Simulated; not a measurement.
# SrRe: a trial structure relaxed, part 2 of 3

Aim: relax a trial structure of SrRe and see where it ends.

DFT PBE, scalar-relativistic, plane waves, PAW. Earlier steps stand in the parts before.

**5. Final relaxation**

The end of the coarse run is made exact in the group found at a tolerance of 0.06 Å and reduced to its primitive cell.

The input, input.yaml:

```yaml
crystal:
  lattice:
    - [0.0, 3.0737871445, 3.0737871445]
    - [3.0737871445, 0.0, 3.0737871445]
    - [3.0737871445, 3.0737871445, 0.0]
  atoms:
    - { symbol: Sr, position: [0.0, 0.0, 0.0] }
    - { symbol: Re, position: [0.5, 0.5, 0.5], spin: 2.95 }
basis:
  ecutwfc: 420
kpoints:
  mp_grid: { grid: [16, 16, 16] }
hamiltonian:
  xc: pbe
scf:
  occupations: { method: gaussian, width: 0.1 }
output:
  forces: true
  stress: true
  eigenvalues: true
  populations: true
magnetization:
  spin_polarized: true
relax:
  adjacent_minimum: "off"
  f_tol: 0.01
  max_steps: 80
  cell: { stress_tol: 0.05 }
```

The run is started by

```console
$ dft run input.yaml --threads 1 --pin off --max-ram 2048MiB --backend cpu --events-out ev --progress --plain --runs-dir out
```

Standard output:

```text
Warning: RAYON_NUM_THREADS=1 ignored (pool sized by the plan → 1); use --threads N
Engine: dft, aarch64-unknown-linux-gnu
Pseudopotentials: kind: paw
Pseudopotential: Sr, paw, valence charge 10, recommended cutoff 420 eV (normal), Sr.paw
Pseudopotential: Re, paw, valence charge 15, recommended cutoff 420 eV (normal), Re.paw
Functional definition: PBE
  parameter kappa = 0.804
  parameter beta = 0.06672455060314922
  exchange = pbe_x(kappa = kappa, mu = beta*pi^2/3)
  correlation = pbe_c(beta = beta)
Crystal: 2 atoms, lattice volume = 58.083 Å³
Basis set: ecut = 420 eV, 1139 PW (Γ), exchange–correlation on 60×60×60 points (8 copies of the dense FFT grid, shifted against one another)
Bands: 18, of which v1, the nominal top of the filled ones, is band 13 counted from 1 (12 counted from 0)
Symmetry: 48 space group operations
Space group: Fm-3m (ITA 225), of the structure as read, at distance tolerance 3.9e-5 Å
Magnetic group: BNS 225.116 (UNI 1618), of the structure as read, at distance tolerance 3.9e-5 Å
k-points: 145 of 4096
Non-local potential: Sr, projectors of the file, l = 0: 3, l = 1: 2, l = 2: 2
Non-local potential: Re, projectors of the file, l = 0: 3, l = 1: 2, l = 2: 2, l = 3: 1
PAW form: soft (Blöchl's): semilocal exchange-correlation on the pseudo side does not see the compensation charge
PAW one-centre angular grid: Sr, 110 points (default); XC on 64 Gauss nodes
PAW one-centre angular grid: Re, 590 points (default); XC on 64 Gauss nodes
Initial density: superposition of atomic densities (chi_scale 0.1, normalization cell, long waves kept (reshape's long-wave potential 0.00 eV rms))
Starting moments: Σ|m| = 2.95 μB on 1 of 2 sites
Initial wavefunctions: pseudopotential atomic-orbital guess
Functional: x = pbe(κ = 0.804, μ = 0.2195149727645171), c = pbe(β = 0.06672455060314922)
SCF iter   1: F=—  HF=-14408.113502 eV  |F-HF|=—  |Δ(HF+E_count)|=         —  Δρ=2.59e-2 (↑2.59e-2 ↓1.93e-2)  dr2=2.41e0  dr2_m=1.82e-2  M=3.052 μB ∫|m|=3.073 μB  β_m=0.30  ethr=3.10e-3  ⟨swp⟩=6.6  Hψ=30680  notcnv=0
Mixer restart at iter 1: flushing history
preconditioner: auto → Kerker (q_TF=auto, 2.371 Å⁻¹)  [metal: Δε(μ)=0.003 eV  Ē_g=10.571 eV  σ=0.100 eV  W_gap=0.02  n_scr=14 (ndim 8)  ℏωp=18.9 eV  f_vac=0.000  D(μ)=3.45/eV (n_scr^D=26)]
spin=Collinear: Kerker preconditioning applied to the charge; magnetization (m = ρ↑ − ρ↓) channel mixes plain (no charge-response kernel on spin).
SCF iter   2: F=—  HF=-14407.638356 eV  |F-HF|=—  |Δ(HF+E_count)|=   4.75e-1  Δρ=1.48e-2 (↑1.48e-2 ↓1.32e-2)  dr2=9.68e-1  dr2_m=6.74e-3  M=3.060 μB ∫|m|=3.093 μB  β_m=0.54  ethr=3.10e-3  ⟨swp⟩=2.3  Hψ=8981  notcnv=0  defer=123
SCF iter   3: F=—  HF=-14407.372254 eV  |F-HF|=—  |Δ(HF+E_count)|=   2.66e-1  Δρ=6.03e-3 (↑6.03e-3 ↓3.00e-3)  dr2=5.38e-2  dr2_m=3.32e-3  M=3.057 μB ∫|m|=3.137 μB  β_m=0.77  ethr=3.10e-3  ⟨swp⟩=3.0  Hψ=9021  notcnv=0  defer=130
SCF iter   4: F=—  HF=-14407.505029 eV  |F-HF|=—  |Δ(HF+E_count)|=         —  Δρ=1.90e-3 (↑1.90e-3 ↓1.22e-3)  dr2=4.06e-3  dr2_m=4.45e-4  M=3.059 μB ∫|m|=3.188 μB  β_m=0.77  ethr=2.15e-4  ⟨swp⟩=2.0  Hψ=11795  notcnv=0  defer=118
Mixer restart at iter 4: flushing history
SCF iter   5: F=—  HF=-14407.504445 eV  |F-HF|=—  |Δ(HF+E_count)|=   5.84e-4  Δρ=9.16e-4 (↑9.16e-4 ↓5.05e-4)  dr2=1.23e-3  dr2_m=1.04e-4  M=3.060 μB ∫|m|=3.200 μB  β_m=0.88  ethr=1.63e-5  ⟨swp⟩=2.4  Hψ=7192  notcnv=0  defer=115
SCF iter   6: F=—  HF=-14407.504573 eV  |F-HF|=—  |Δ(HF+E_count)|=   1.28e-4  Δρ=2.52e-4 (↑2.52e-4 ↓1.84e-4)  dr2=1.23e-4  dr2_m=4.08e-6  M=3.060 μB ∫|m|=3.209 μB  β_m=0.94  ethr=4.93e-6  ⟨swp⟩=2.2  Hψ=6375  notcnv=0  defer=115
SCF iter   7: F=—  HF=-14407.504624 eV  |F-HF|=—  |Δ(HF+E_count)|=   5.11e-5  Δρ=7.67e-5 (↑7.67e-5 ↓7.00e-5)  dr2=1.58e-5  dr2_m=4.58e-7  M=3.060 μB ∫|m|=3.213 μB  β_m=0.97  ethr=4.91e-7  ⟨swp⟩=2.7  Hψ=7944  notcnv=0  defer=115
SCF iter   8: F=—  HF=-14407.504633 eV  |F-HF|=—  |Δ(HF+E_count)|=   8.19e-6  Δρ=2.47e-5 (↑2.08e-5 ↓2.47e-5)  dr2=6.61e-7  dr2_m=9.07e-8  M=3.060 μB ∫|m|=3.213 μB  β_m=0.99  ethr=6.31e-8  ⟨swp⟩=2.1  Hψ=6801  notcnv=0  defer=115
SCF iter   9: F=—  HF=-14407.504633 eV  |F-HF|=—  |Δ(HF+E_count)|=   7.67e-7  Δρ=7.38e-6 (↑5.33e-6 ↓7.38e-6)  dr2=1.03e-7  dr2_m=2.28e-9  M=3.060 μB ∫|m|=3.213 μB  β_m=0.99  ethr=2.64e-9  ⟨swp⟩=2.1  Hψ=8648  notcnv=0  defer=115
SCF iter  10: F=—  HF=-14407.504633 eV  |F-HF|=—  |Δ(HF+E_count)|=   7.16e-8  Δρ=1.81e-6 (↑1.37e-6 ↓1.81e-6)  dr2=7.90e-9  dr2_m=1.68e-10  M=3.060 μB ∫|m|=3.213 μB  β_m=1.00  ethr=4.14e-10  ⟨swp⟩=2.0  Hψ=6597  notcnv=0  defer=115
SCF iter  11: F=-14407.504633 eV  HF=-14407.504633 eV  |F-HF|=2.73e-11  |Δ(HF+E_count)|=  7.73e-10  Δρ=4.34e-7 (↑2.04e-7 ↓4.34e-7)  dr2=2.10e-10  dr2_m=1.81e-11  M=3.060 μB ∫|m|=3.213 μB  ethr=3.16e-11  ⟨swp⟩=4.7  Hψ=17816  notcnv=0
SCF 1 converged in 11 iterations: F = -14407.504633 eV  dr2 = 2.10e-10
relax step   1: F+E_penalty+E_count = -14407.50463345 eV  Δ(F+E_penalty+E_count) = +0.000e0 eV  max|allowed force component| = 1.154e-28 eV/Å  Δτ_max = 0.0000 Å  P = +3.387 GPa  Ω = 58.083 Å³  (11 SCF iters, dr2 threshold 1.00e-7 eV, accepted)
Crystal: 2 atoms, lattice volume = 63.860 Å³
Basis set: ecut = 420 eV, 1243 PW (Γ), exchange–correlation on 60×60×60 points (8 copies of the dense FFT grid, shifted against one another)
Initial density: handed on by an earlier stage of this run
Starting moments: Σ|m| = 2.95 μB on 1 of 2 sites; this step starts from the density that it was given
Initial wavefunctions: those handed on with the density
iter 1 solved again at ethr=6.00e-5 eV; its pass at ethr=3.10e-3 eV (dr2=1.50e-2 eV) is discarded
SCF iter   1: F=—  HF=-14407.556502 eV  |F-HF|=—  |Δ(HF+E_count)|=         —  Δρ=6.31e-3 (↑6.31e-3 ↓3.53e-3)  dr2=1.56e-2  dr2_m=1.33e-2  M=3.107 μB ∫|m|=3.314 μB  β_m=0.30  ethr=6.00e-5  ⟨swp⟩=1.0  Hψ=31775  notcnv=0
preconditioner: auto → Kerker (q_TF=auto, 2.334 Å⁻¹)  [metal: Δε(μ)=0.001 eV  Ē_g=10.131 eV  σ=0.100 eV  W_gap=0.01  n_scr=14 (ndim 8)  ℏωp=18.0 eV  f_vac=0.000  D(μ)=3.90/eV (n_scr^D=50)]
spin=Collinear: Kerker preconditioning applied to the charge; magnetization (m = ρ↑ − ρ↓) channel mixes plain (no charge-response kernel on spin).
SCF iter   2: F=—  HF=-14407.556486 eV  |F-HF|=—  |Δ(HF+E_count)|=   1.58e-5  Δρ=4.41e-3 (↑4.41e-3 ↓2.56e-3)  dr2=8.28e-3  dr2_m=6.60e-3  M=3.104 μB ∫|m|=3.311 μB  β_m=0.65  ethr=6.00e-5  ⟨swp⟩=1.4  Hψ=5351  notcnv=0
SCF iter   3: F=—  HF=-14407.556157 eV  |F-HF|=—  |Δ(HF+E_count)|=   3.29e-4  Δρ=3.77e-4 (↑3.77e-4 ↓3.42e-4)  dr2=3.50e-4  dr2_m=9.28e-6  M=3.100 μB ∫|m|=3.303 μB  β_m=0.82  ethr=3.31e-5  ⟨swp⟩=2.0  Hψ=8085  notcnv=0
SCF iter   4: F=—  HF=-14407.557691 eV  |F-HF|=—  |Δ(HF+E_count)|=   1.53e-3  Δρ=2.81e-4 (↑1.57e-4 ↓2.81e-4)  dr2=1.58e-4  dr2_m=8.91e-6  M=3.104 μB ∫|m|=3.304 μB  β_m=0.91  ethr=1.40e-6  ⟨swp⟩=2.0  Hψ=8657  notcnv=0
SCF iter   5: F=—  HF=-14407.558010 eV  |F-HF|=—  |Δ(HF+E_count)|=   3.19e-4  Δρ=1.48e-4 (↑9.37e-5 ↓1.48e-4)  dr2=7.84e-5  dr2_m=1.08e-6  M=3.106 μB ∫|m|=3.306 μB  β_m=0.96  ethr=6.31e-7  ⟨swp⟩=2.0  Hψ=6594  notcnv=0
SCF iter   6: F=—  HF=-14407.558014 eV  |F-HF|=—  |Δ(HF+E_count)|=   4.08e-6  Δρ=4.16e-5 (↑4.16e-5 ↓3.00e-5)  dr2=4.26e-6  dr2_m=2.94e-8  M=3.108 μB ∫|m|=3.307 μB  β_m=0.98  ethr=3.14e-7  ⟨swp⟩=2.4  Hψ=7176  notcnv=0
SCF iter   7: F=—  HF=-14407.558034 eV  |F-HF|=—  |Δ(HF+E_count)|=   1.97e-5  Δρ=1.88e-5 (↑1.67e-5 ↓1.88e-5)  dr2=1.36e-6  dr2_m=9.18e-9  M=3.107 μB ∫|m|=3.307 μB  β_m=0.99  ethr=1.70e-8  ⟨swp⟩=2.3  Hψ=7605  notcnv=0
SCF iter   8: F=—  HF=-14407.558037 eV  |F-HF|=—  |Δ(HF+E_count)|=   3.14e-6  Δρ=2.39e-6 (↑1.67e-6 ↓2.39e-6)  dr2=1.02e-8  dr2_m=5.85e-10  M=3.107 μB ∫|m|=3.306 μB  β_m=0.99  ethr=5.43e-9  ⟨swp⟩=2.5  Hψ=8663  notcnv=0
SCF iter   9: F=-14407.558037 eV  HF=-14407.558037 eV  |F-HF|=2.48e-8  |Δ(HF+E_count)|=   6.76e-8  Δρ=2.85e-6 (↑1.90e-6 ↓2.85e-6)  dr2=3.01e-8  dr2_m=3.31e-10  M=3.107 μB ∫|m|=3.306 μB  ethr=4.07e-11  ⟨swp⟩=1.6  Hψ=16777  notcnv=0
SCF 2 converged in 9 iterations: F = -14407.558037 eV  dr2 = 3.01e-8
relax step   2: F+E_penalty+E_count = -14407.55803738 eV  Δ(F+E_penalty+E_count) = -5.340e-2 eV  max|allowed force component| = 2.584e-29 eV/Å  Δτ_max = 0.0000 Å  P = -0.094 GPa  Ω = 63.860 Å³  energy of the carried Pulay correction = -1.129e-3 eV  (9 SCF iters, dr2 threshold 2.00e-7 eV, accepted)
Crystal: 2 atoms, lattice volume = 63.689 Å³
iter 1 solved again at ethr=4.12e-8 eV; its pass at ethr=3.10e-3 eV (dr2=1.03e-5 eV) is discarded
SCF iter   1: F=—  HF=-14407.558126 eV  |F-HF|=—  |Δ(HF+E_count)|=         —  Δρ=1.80e-4 (↑1.80e-4 ↓1.04e-4)  dr2=1.15e-5  dr2_m=1.11e-5  M=3.105 μB ∫|m|=3.303 μB  β_m=0.65  ethr=4.12e-8  ⟨swp⟩=2.0  Hψ=30196  notcnv=0
preconditioner: auto → Kerker (q_TF=auto, 2.019 Å⁻¹)  [metal: Δε(μ)=0.007 eV  Ē_g=10.154 eV  σ=0.100 eV  W_gap=0.04  n_scr=14 (ndim 8)  ℏωp=18.0 eV  f_vac=0.000  D(μ)=3.82/eV (n_scr^D=50)]
spin=Collinear: Kerker preconditioning applied to the charge; magnetization (m = ρ↑ − ρ↓) channel mixes plain (no charge-response kernel on spin).
SCF iter   2: F=—  HF=-14407.558125 eV  |F-HF|=—  |Δ(HF+E_count)|=   1.16e-6  Δρ=5.51e-5 (↑5.51e-5 ↓4.36e-5)  dr2=1.37e-6  dr2_m=1.27e-6  M=3.105 μB ∫|m|=3.303 μB  β_m=0.62  ethr=4.12e-8  ⟨swp⟩=2.0  Hψ=6894  notcnv=0
SCF iter   3: F=—  HF=-14407.558125 eV  |F-HF|=—  |Δ(HF+E_count)|=   5.41e-7  Δρ=1.19e-5 (↑7.14e-6 ↓1.19e-5)  dr2=2.15e-7  dr2_m=1.94e-8  M=3.105 μB ∫|m|=3.303 μB  β_m=0.81  ethr=5.46e-9  ⟨swp⟩=2.0  Hψ=6586  notcnv=0
SCF iter   4: F=—  HF=-14407.558126 eV  |F-HF|=—  |Δ(HF+E_count)|=   1.10e-6  Δρ=6.67e-6 (↑3.81e-6 ↓6.67e-6)  dr2=1.17e-7  dr2_m=3.57e-9  M=3.105 μB ∫|m|=3.303 μB  β_m=0.91  ethr=8.60e-10  ⟨swp⟩=2.0  Hψ=8636  notcnv=0
SCF iter   5: F=—  HF=-14407.558126 eV  |F-HF|=—  |Δ(HF+E_count)|=   1.38e-7  Δρ=3.62e-6 (↑3.62e-6 ↓1.55e-6)  dr2=1.48e-8  dr2_m=1.08e-9  M=3.105 μB ∫|m|=3.303 μB  β_m=0.91  ethr=4.68e-10  ⟨swp⟩=2.1  Hψ=8772  notcnv=0
SCF iter   6: F=—  HF=-14407.558127 eV  |F-HF|=—  |Δ(HF+E_count)|=   5.64e-8  Δρ=8.22e-7 (↑8.22e-7 ↓5.43e-7)  dr2=1.56e-9  dr2_m=1.45e-11  M=3.105 μB ∫|m|=3.303 μB  β_m=0.95  ethr=5.90e-11  ⟨swp⟩=2.0  Hψ=8740  notcnv=0
SCF iter   7: F=-14407.558127 eV  HF=-14407.558127 eV  |F-HF|=8.89e-10  |Δ(HF+E_count)|=   7.28e-9  Δρ=4.92e-7 (↑3.85e-7 ↓4.92e-7)  dr2=1.03e-9  dr2_m=6.13e-12  M=3.105 μB ∫|m|=3.303 μB  ethr=6.24e-12  ⟨swp⟩=1.6  Hψ=15584  notcnv=0
SCF 3 converged in 7 iterations: F = -14407.558127 eV  dr2 = 1.03e-9
relax step   3: F+E_penalty+E_count = -14407.55812652 eV  Δ(F+E_penalty+E_count) = -8.914e-5 eV  max|allowed force component| = 3.011e-29 eV/Å  Δτ_max = 0.0000 Å  P = -0.013 GPa  Ω = 63.689 Å³  energy of the carried Pulay correction = -1.097e-3 eV  (7 SCF iters, dr2 threshold 2.22e-8 eV, accepted)
Initial wavefunctions: pseudopotential atomic-orbital guess (no wavefunctions were taken with the density)
iter 1 solved again at ethr=2.49e-7 eV; its pass at ethr=3.10e-3 eV (dr2=6.22e-5 eV) is discarded
SCF iter   1: F=—  HF=-14407.559166 eV  |F-HF|=—  |Δ(HF+E_count)|=         —  Δρ=8.22e-5 (↑7.99e-5 ↓8.22e-5)  dr2=2.26e-6  dr2_m=4.93e-8  M=3.105 μB ∫|m|=3.303 μB  β_m=0.65  ethr=2.49e-7  ⟨swp⟩=4.0  Hψ=46817  notcnv=0
preconditioner: auto → Kerker (q_TF=auto, 2.019 Å⁻¹)  [metal: Δε(μ)=0.007 eV  Ē_g=10.153 eV  σ=0.100 eV  W_gap=0.04  n_scr=14 (ndim 8)  ℏωp=18.0 eV  f_vac=0.000  D(μ)=3.82/eV (n_scr^D=50)]
spin=Collinear: Kerker preconditioning applied to the charge; magnetization (m = ρ↑ − ρ↓) channel mixes plain (no charge-response kernel on spin).
SCF iter   2: F=—  HF=-14407.559173 eV  |F-HF|=—  |Δ(HF+E_count)|=   6.20e-6  Δρ=2.89e-5 (↑2.79e-5 ↓2.89e-5)  dr2=2.63e-7  dr2_m=7.00e-9  M=3.105 μB ∫|m|=3.303 μB  β_m=0.64  ethr=9.05e-9  ⟨swp⟩=2.3  Hψ=8493  notcnv=0
SCF iter   3: F=—  HF=-14407.559174 eV  |F-HF|=—  |Δ(HF+E_count)|=   1.00e-6  Δρ=3.12e-6 (↑3.12e-6 ↓2.44e-6)  dr2=1.40e-8  dr2_m=3.12e-10  M=3.105 μB ∫|m|=3.303 μB  β_m=0.67  ethr=1.05e-9  ⟨swp⟩=2.0  Hψ=8896  notcnv=0
SCF iter   4: F=—  HF=-14407.559174 eV  |F-HF|=—  |Δ(HF+E_count)|=   1.22e-7  Δρ=2.56e-6 (↑2.16e-6 ↓2.56e-6)  dr2=1.99e-8  dr2_m=2.70e-10  M=3.105 μB ∫|m|=3.303 μB  β_m=0.67  ethr=5.59e-11  ⟨swp⟩=2.0  Hψ=6512  notcnv=0
SCF iter   5: F=—  HF=-14407.559174 eV  |F-HF|=—  |Δ(HF+E_count)|=   1.28e-7  Δρ=1.58e-6 (↑1.44e-6 ↓1.58e-6)  dr2=4.42e-9  dr2_m=6.04e-10  M=3.105 μB ∫|m|=3.303 μB  β_m=0.84  ethr=5.59e-11  ⟨swp⟩=2.5  Hψ=8955  notcnv=0
SCF iter   6: F=—  HF=-14407.559174 eV  |F-HF|=—  |Δ(HF+E_count)|=  7.64e-10  Δρ=2.00e-7 (↑1.57e-7 ↓2.00e-7)  dr2=5.06e-11  dr2_m=4.63e-12  M=3.105 μB ∫|m|=3.303 μB  β_m=0.92  ethr=1.77e-11  ⟨swp⟩=2.0  Hψ=6546  notcnv=0
SCF iter   7: F=—  HF=-14407.559174 eV  |F-HF|=—  |Δ(HF+E_count)|=   1.72e-8  Δρ=6.95e-8 (↑3.69e-8 ↓6.95e-8)  dr2=7.72e-12  dr2_m=5.35e-13  M=3.105 μB ∫|m|=3.303 μB  β_m=0.96  ethr=1.00e-12  ⟨swp⟩=2.0  Hψ=6588  notcnv=0
SCF iter   8: F=-14407.559174 eV  HF=-14407.559174 eV  |F-HF|=1.27e-11  |Δ(HF+E_count)|=  3.64e-12  Δρ=5.58e-8 (↑4.01e-8 ↓5.58e-8)  dr2=1.16e-11  dr2_m=1.31e-13  M=3.105 μB ∫|m|=3.303 μB  ethr=1.00e-12  ⟨swp⟩=4.1  Hψ=20257  notcnv=0
SCF 4 converged in 8 iterations: F = -14407.559174 eV  dr2 = 1.16e-11
relax step   4: F+E_penalty+E_count = -14407.55917380 eV  Δ(F+E_penalty+E_count) = -1.047e-3 eV  max|allowed force component| = 2.996e-29 eV/Å  Δτ_max = 0.0000 Å  P = -0.014 GPa  Ω = 63.689 Å³  stress off target by 1.45e-2 GPa  SCF on the basis re-selected at this cell (its energy is not comparable with the rows above)  (8 SCF iters)
basis re-selected at this cell: Δ(F+E_penalty+E_count) = -1.047e-3 eV, ΔP = -0.002 GPa vs the last step (what re-selecting the basis moved, of the pressure what is left beyond the Pulay correction that the steps carried, after the strain that the cell walked since its last selection, with what the two solves' SCF thresholds leave and, on support functions, any second-order correction that the steps lacked; it is no measure of the basis error at this ecutwfc). This SCF's stress stands 1.45e-2 GPa from its target on what of the cell is left free (relax.cell.stress_tol is 5.00e-2 GPa) and its largest allowed force component is 3.00e-29 eV/Å (relax.f_tol is 1.00e-2 eV/Å): within both
SCF converged after 8 iterations
Magnetization: 3.1050 μB (14.0525 up, 10.9475 down)
Absolute magnetization: 3.3012 μB (∫|ρ↑−ρ↓|, with the PAW one-centre terms)
Spin contamination: 0.0895 ħ² per cell (⟨S²⟩ above its minimum at these occupations)
Per-site moments (μB) at R_I (Å): [(0.013677191493760421, 1.3074812679616943), (2.7945357440191856, 1.3074812679616943)]
Free energy (F): -14407.559174 eV
Harris-Foulkes:  -14407.559174 eV  (|F-HF|=1.27e-11)
Internal energy: -14407.540073 eV  (E = F + TS)
E sigma→0 (E₀):  -14407.549624 eV
Entropy (-TS):   -0.019100 eV (-9.550 meV/atom)
Fermi energy:    9.050993 eV
--- Per-component energies (eV) ---
  E_band       = -362.130105
  E_kinetic    = 780.519234
  E_local      = -2155.932190  (includes V_loc(G=0)·N_el)
  E_nonlocal   = 259.590189
  E_hartree    = 699.795729
  E_xc         = -571.812823
  E_vxc        = -459.176995  (∫ρ·V_xc dr)
  E_paw        = -11356.054022  (= ΣΔE_a)
  E_vpaw       = -186.721863  (= ΣTr[D̂ρ^β])
  E_aug_tail   = -0.000083  (compensation charges beyond the density's cutoff)
  E_ewald      = -2063.646107
  E_smearing   = -0.019100  (= −TS)
  E_closure    = 0.000000  (closes the sum)
  Σ components = -14407.559174   (vs F -14407.559174, Δ=0.00e0)
--- Forces (eV/Å), atoms counted from 1 ---
  atom   1  Sr    -0.00000000     0.00000000     0.00000000
  atom   2  Re     0.00000000    -0.00000000    -0.00000000
  max |Σ_I F_I| component: 5.79e-29 eV/Å
--- Stress (GPa, compression-positive) ---
       -0.014476       0.000000       0.000000
        0.000000      -0.014476       0.000000
        0.000000       0.000000      -0.014476
  P = ⅓ Tr σ = -0.0145 GPa (-0.145 kbar)
--- Band table (eV; the first three rows and the last of 290) ---
  k-point 0 ↑: bands = ["-70.7943", "-32.9084", "-32.9084", "-32.9084", "-25.5473", "-7.5768", "-7.5768", "-7.5768", "4.0167", "6.9983", "6.9983", "7.1825", "7.1825", "7.1825", "14.4957", "14.4957", "14.4957", "15.9550"]
  k-point 1 ↑: bands = ["-70.7943", "-32.9086", "-32.9084", "-32.9084", "-25.5468", "-7.5843", "-7.5786", "-7.5786", "4.0784", "7.0241", "7.0241", "7.1822", "7.2060", "7.2060", "14.1707", "14.4056", "14.4056", "15.3874"]
  k-point 2 ↑: bands = ["-70.7943", "-32.9091", "-32.9085", "-32.9085", "-25.5454", "-7.6055", "-7.5839", "-7.5839", "4.2608", "7.0986", "7.0986", "7.1833", "7.2753", "7.2753", "13.4302", "14.0260", "14.0260", "14.9652"]
  k-point 144 ↓: bands = ["-69.5795", "-31.3031", "-31.3031", "-31.3025", "-25.5304", "-7.6804", "-7.6804", "-7.6635", "7.8736", "8.3644", "8.3644", "8.7227", "9.6927", "10.2001", "11.4878", "11.7654", "11.7654", "15.0943"]
--- Relaxed structure (3 steps of the walk, 3 accepted, 1 SCFs on fresh bases) ---
  F+E_penalty+E_count = -14407.55917380 eV   max|allowed force component| = 2.996e-29 eV/Å   (the final SCF, on the basis selected at the relaxed cell)
  cell:  # Å, volume = 63.6890 Å³
    - [-1.2101508578127026e-34, 3.1696515586950165, 3.1696515586950165]
    - [3.1696515586950165, -3.057223219737354e-34, 3.1696515586950165]
    - [3.1696515586950165, 3.1696515586950165, -1.9107645123358472e-35]
  atoms:
    - { symbol: Sr, position: [8.354210853906423e-35, 6.265658140424842e-34, 8.354210853895497e-35] }
    - { symbol: Re, position: [0.5, 0.5, 0.5] }
--- Löwdin populations: 2 sites ---
  site symbol       q [e]    m [muB]
     0     Sr      8.7684    -0.0934
     1     Re     15.7226     3.3087
  spilling = 0.020358 (of n_electrons = 25.000000)
```

It took 65 s on 1 thread of Arm Neoverse V2, shared host; peak memory 0.53 GiB.

Relaxation path:

| step | E - E(step 1) (eV/cell) | largest force component (eV/Å) | pressure (GPa) | volume (Å³) |
| --- | --- | --- | --- | --- |
| 1 | 0.0000 | 0.0000 | 3.39 | 58.08 |
| 2 | -0.0534 | 0.0000 | -0.09 | 63.86 |
| 3 | -0.0535 | 0.0000 | -0.01 | 63.69 |
| 4 | -0.0545 | 0.0000 | -0.01 | 63.69 |

Step 1 is the start. Step 4 repeats the geometry before it on a plane-wave basis chosen anew for that cell, so its energy need not be comparable with the rows above.

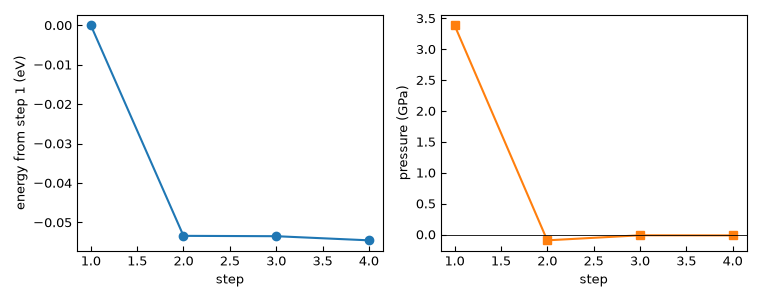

Energy and pressure along the relaxation.

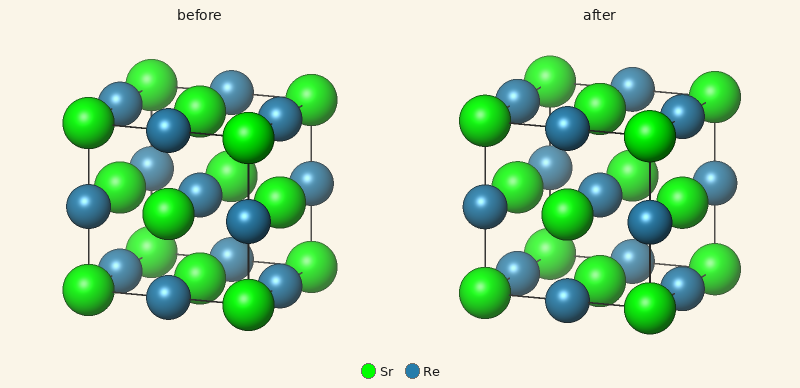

The structure before (left) and after (right) the relaxation, drawn at the same scale.

Lengths and angles in the start's conventional setting:

|  | before | after | change |
| --- | --- | --- | --- |
| a (Å) | 6.148 | 6.339 | +3.1 % |
| b (Å) | 6.148 | 6.339 | +3.1 % |
| c (Å) | 6.148 | 6.339 | +3.1 % |
| volume (Å³/atom) | 29.04 | 31.84 | +9.7 % |
| shortest distance (Å) | 3.074 | 3.170 | +3.1 % |
| space group (0.01 Å) | Fm-3m | Fm-3m | same |

The run keeps the 48 symmetry operations of the start, so it could not have lowered the symmetry.

Site by site:

```csv
atom,moment in the atom's sphere (μB),Löwdin electrons
Sr1,0.01,8.77
Re2,2.79,15.72
```

The Löwdin counts miss 0.51 of the 25 electrons, which the atomic orbitals do not span, so they are no charges.

[end of part 2 of 3]
